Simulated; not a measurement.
# La on the Fe(110) surface

La atoms on one face of a Fe(110) slab of four planes, one for every four atoms of the outermost plane. The atoms were relaxed with RPBE. Deeper planes are drawn paler.

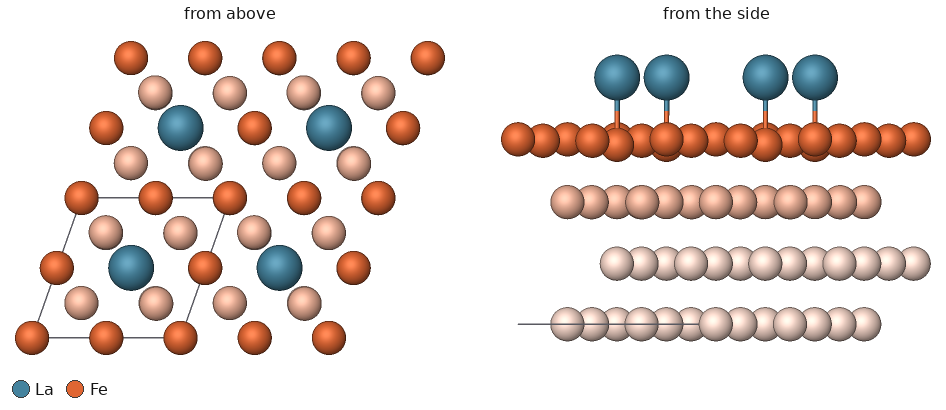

Each La sits on top of one atom, 2.14 Å above the outermost plane of Fe, with La–Fe distances of 2.25 Å. Whether another site would be lower in energy isn't told by this run.

Cost of the run (relaxation of atoms and DOS, RPBE, spin-polarised, LaFe16, 17 atoms, k-mesh 7×7×1, cutoff 420 eV): 54 min of wall time on 4 threads of Arm Neoverse V2, shared host.
